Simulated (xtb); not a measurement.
# Energy and gradient calculation of CH2FGaOS

CH2FGaOS, computed with GFN1-xTB (xtb 6.7.1).

The geometry comes from this level: GFN2-xTB.

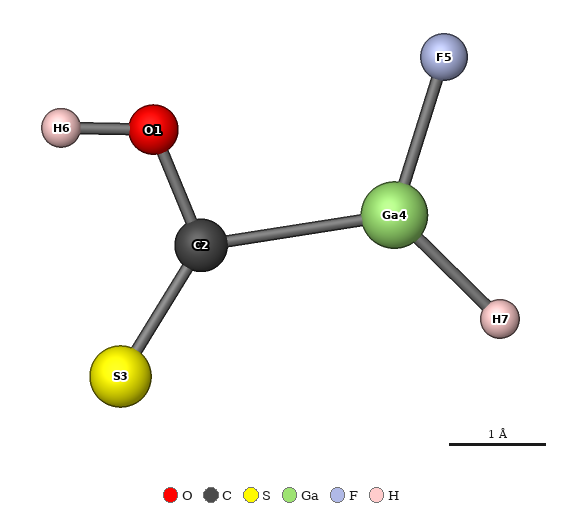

Fig. 1: The input geometry (ball-and-stick view, seen on its broad side; atoms are numbered from 1 in the order of the input). Sticks mark near contacts.

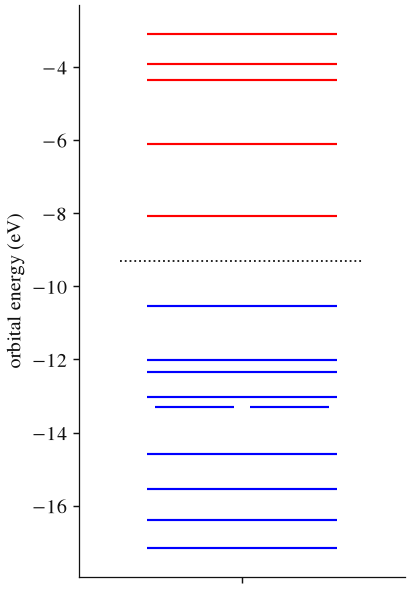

Fig. 2: Orbital energies near the frontier; the dotted line parts filled from empty levels, and levels within 0.02 eV of each other stand side by side. Highest filled −10.55 eV, lowest empty −8.07 eV, 2.48 eV apart.

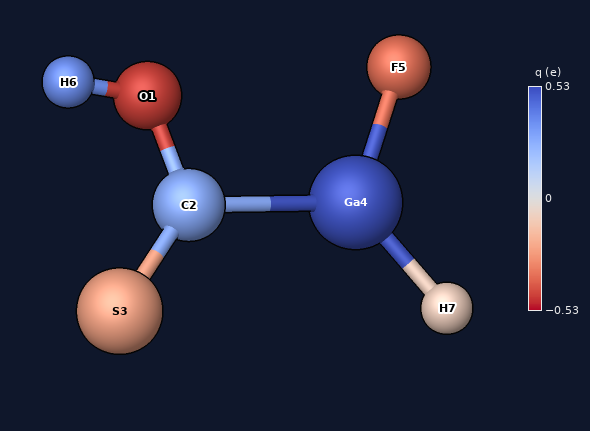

Fig. 3: Mulliken charges, as the colour of each atom (ball-and-stick view, seen at a tilt; atoms are numbered from 1 in the order of the input). By element: O −0.45, C +0.27, S −0.23, Ga +0.50, F −0.36 and H −0.08 to +0.35 e.

These pictures come from the run below.

### Input file (mol.xyz)
```
7

O      0.07498000     0.34197000     1.43749000
C      0.37861000    -0.50989000     0.47284000
S      1.22292000    -1.87312000     0.65145000
Ga    -0.44304000     0.33542000    -1.21757000
F     -1.25361000     1.85705000    -0.98540000
H      0.41144000     0.08403000     2.31638000
H     -0.39130000    -0.23546000    -2.67518000
```

Run as:
```bash
xtb mol.xyz --grad -u 0 --json --gfn1 > mol.out 2> xtb.err
```

### The program's output
```
* xtb version 6.7.1
   ID    Z sym.   atoms
    1    8 O      1
    2    6 C      2
    3   16 S      3
    4   31 Ga     4
    5    9 F      5
    6    1 H      6, 7

           -------------------------------------------------
          |                Calculation Setup                |
           -------------------------------------------------

          program call               : xtb mol.xyz --grad -u 0 --json --gfn1
          coordinate file            : mol.xyz
          omp threads                :                     1

########################################################################
[WARNING] Please study the warnings concerning your input carefully
-1- prog_main_parseArguments: The use of '--gfn1' is discouraged, please use '--gfn 1' next time
########################################################################

           -------------------------------------------------
          |                 G F N 1 - x T B                 |
           -------------------------------------------------

      * Hamiltonian:
        H0-scaling (s, p, d)           1.850000    2.250000    2.000000
        zeta-weighting                 0.000000
      * Dispersion:
        s8                             2.400000
        a1                             0.630000
        a2                             5.000000
        s9                             0.000000
      * Repulsion:
        kExp                           1.500000
        rExp                           1.000000
      * Coulomb:
        alpha                          2.000000
        third order                    atomic
        anisotropic                    false
      * Halogen bond correction:
        rad-scale                      1.300000
        damping                        0.440000

          ...................................................
          :                      SETUP                      :
          :.................................................:
          :  # basis functions                  36          :
          :  # atomic orbitals                  34          :
          :  # shells                           16          :
          :  # electrons                        28          :
          :  # halogen bonds                     0          :
          :  max. iterations                   250          :
          :  Hamiltonian                  GFN1-xTB          :
          :  restarted?                      false          :
          :  GBSA solvation                  false          :
          :  PC potential                    false          :
          :  electronic temp.          300.0000000     K    :
          :  accuracy                    1.0000000          :
          :  -> integral cutoff          0.2500000E+02      :
          :  -> integral neglect         0.1000000E-07      :
          :  -> SCF convergence          0.1000000E-05 Eh   :
          :  -> wf. convergence          0.2000000E-04 e    :
          :  Broyden damping             0.4000000          :
          :  net charge                          0          :
          :  unpaired electrons                  0          :
          ...................................................

 iter      E             dE          RMSdq      gap      omega  full diag
   1    -18.0135374 -0.180135E+02  0.600E+00    3.32       0.0  T
   2    -18.0664022 -0.528648E-01  0.493E+00    1.94       1.0  T
   3    -18.1209683 -0.545661E-01  0.248E+00    2.68       1.0  T
   4    -18.1262518 -0.528358E-02  0.465E-01    2.41       1.0  T
   5    -18.1275767 -0.132487E-02  0.687E-02    2.47       1.0  T
   6    -18.1275992 -0.224453E-04  0.124E-02    2.48       3.1  T
   7    -18.1275997 -0.571255E-06  0.339E-03    2.48      11.1  T
   8    -18.1275998 -0.249276E-07  0.593E-04    2.48      63.7  T
   9    -18.1275998  0.918188E-09  0.494E-04    2.48      76.5  T
  10    -18.1275998 -0.105205E-08  0.130E-05    2.48    2914.5  T
  11    -18.1275998 -0.987654E-12  0.868E-07    2.48   43548.0  T

   *** convergence criteria satisfied after 11 iterations ***

         #    Occupation            Energy/Eh            Energy/eV
      -------------------------------------------------------------
         1        2.0000           -0.8494143             -23.1137
       ...           ...                  ...                  ...
         8        2.0000           -0.5361598             -14.5897
         9        2.0000           -0.4892376             -13.3128
        10        2.0000           -0.4888199             -13.3015
        11        2.0000           -0.4782361             -13.0135
        12        2.0000           -0.4535272             -12.3411
        13        2.0000           -0.4418895             -12.0244
        14        2.0000           -0.3876130             -10.5475 (HOMO)
        15                         -0.2966516              -8.0723 (LUMO)
        16                         -0.2246753              -6.1137
        17                         -0.1598326              -4.3493
        18                         -0.1441123              -3.9215
        19                         -0.1137741              -3.0960
       ...                                ...                  ...
        34                          0.7757411              21.1090
      -------------------------------------------------------------
                  HL-Gap            0.0909614 Eh            2.4752 eV
             Fermi-level           -0.3421323 Eh           -9.3099 eV

 SCC (total)                   0 d,  0 h,  0 min,  0.005 sec
 SCC setup                      ...        0 min,  0.000 sec (  1.095%)
 Dispersion                     ...        0 min,  0.000 sec (  0.574%)
 classical contributions        ...        0 min,  0.000 sec (  0.255%)
 integral evaluation            ...        0 min,  0.001 sec ( 24.411%)
 iterations                     ...        0 min,  0.002 sec ( 32.935%)
 molecular gradient             ...        0 min,  0.002 sec ( 39.404%)
 printout                       ...        0 min,  0.000 sec (  1.221%)

         :::::::::::::::::::::::::::::::::::::::::::::::::::::
         ::                     SUMMARY                     ::
         :::::::::::::::::::::::::::::::::::::::::::::::::::::
         :: total energy             -18.052656171739 Eh    ::
         :: gradient norm              0.048900257624 Eh/a0 ::
         :: HOMO-LUMO gap              2.475184498524 eV    ::
         ::.................................................::
         :: SCC energy               -18.127599759715 Eh    ::
         :: -> electrostatic           0.067199663838 Eh    ::
         :: repulsion energy           0.077077073600 Eh    ::
         :: dispersion energy         -0.002133485625 Eh    ::
         :: halogen bond corr.         0.000000000000 Eh    ::
         :: add. restraining           0.000000000000 Eh    ::
         :: total charge               0.000000000000 e     ::
         :::::::::::::::::::::::::::::::::::::::::::::::::::::

           -------------------------------------------------
          |                Property Printout                |
           -------------------------------------------------

    * Orbital Energies and Occupations

         #    Occupation            Energy/Eh            Energy/eV
      -------------------------------------------------------------
         1        2.0000           -0.8494143             -23.1137
         2        2.0000           -0.8296708             -22.5765
         3        2.0000           -0.7789829             -21.1972
         4        2.0000           -0.6940940             -18.8873
         5        2.0000           -0.6304852             -17.1564
         6        2.0000           -0.6027880             -16.4027
         7        2.0000           -0.5709768             -15.5371
         8        2.0000           -0.5361598             -14.5897
         9        2.0000           -0.4892376             -13.3128
        10        2.0000           -0.4888199             -13.3015
        11        2.0000           -0.4782361             -13.0135
        12        2.0000           -0.4535272             -12.3411
        13        2.0000           -0.4418895             -12.0244
        14        2.0000           -0.3876130             -10.5475 (HOMO)
        15                         -0.2966516              -8.0723 (LUMO)
        16                         -0.2246753              -6.1137
        17                         -0.1598326              -4.3493
        18                         -0.1441123              -3.9215
        19                         -0.1137741              -3.0960
        20                         -0.0795946              -2.1659
        21                         -0.0721430              -1.9631
        22                         -0.0569161              -1.5488
        23                         -0.0554814              -1.5097
        24                         -0.0160284              -0.4362
        25                         -0.0144167              -0.3923
       ...                                ...                  ...
        34                          0.7757411              21.1090
      -------------------------------------------------------------
                  HL-Gap            0.0909614 Eh            2.4752 eV
             Fermi-level           -0.3421323 Eh           -9.3099 eV

  Mulliken/CM5 charges         n(s)   n(p)   n(d)
     1O    -0.45381 -0.64840   1.684  4.770  0.000
     2C     0.27181  0.31737   1.108  2.620  0.000
     3S    -0.23044 -0.24926   1.911  4.323 -0.003
     4Ga    0.50304  0.46144   1.236  0.971  0.290
     5F    -0.36023 -0.37553   1.789  5.571  0.000
     6H     0.35430  0.52350   0.646  0.000  0.000
     7H    -0.08467 -0.02913   1.085  0.000  0.000

Wiberg/Mayer (AO) data.
largest (>0.10) Wiberg bond orders for each atom

 ---------------------------------------------------------------------------
     #   Z sym  total        # sym  WBO       # sym  WBO       # sym  WBO
 ---------------------------------------------------------------------------
     1   8 O    2.215 --     2 C    1.124     6 H    0.838     3 S    0.145
     2   6 C    3.758 --     3 S    1.705     1 O    1.124     4 Ga   0.792
     3  16 S    2.148 --     2 C    1.705     4 Ga   0.222     1 O    0.145
     4  31 Ga   2.969 --     5 F    1.004     7 H    0.837     2 C    0.792
                             3 S    0.222
     5   9 F    1.118 --     4 Ga   1.004
     6   1 H    0.901 --     1 O    0.838
     7   1 H    0.998 --     4 Ga   0.837
 ---------------------------------------------------------------------------

Topologies differ in total number of bonds
Writing topology from bond orders to xtbtopo.mol

 dipole moment from electron density (au)
     X       Y       Z
   0.3421  -0.4343   0.5787  total (Debye):    2.034

           -------------------------------------------------
          | TOTAL ENERGY              -18.052656171739 Eh   |
          | GRADIENT NORM               0.048900257624 Eh/α |
          | HOMO-LUMO GAP               2.475184498524 eV   |
           -------------------------------------------------

------------------------------------------------------------------------
------------------------------------------------------------------------
 total:
 *  cpu-time:     0 d,  0 h,  0 min,  0.010 sec
 * ratio c/w:     1.000 speedup
 SCF:
 *  cpu-time:     0 d,  0 h,  0 min,  0.005 sec
 * ratio c/w:     1.000 speedup
```

### Standard error
```
normal termination of xtb
```

### Summary

- outcome: converged
- electrons treated: 28
- total energy: −18.052656 hartree
- dispersion energy: −0.002133 hartree
- basis functions: 36
- largest force: 1.918 eV/Å
- HOMO: −10.55 eV
- LUMO: −8.07 eV
- dipole moment: 2.03 D
- hardware: 1 thread of Intel Xeon (Granite Rapids), 176 GiB of memory available, shared host
- peak memory: 0.071 GiB
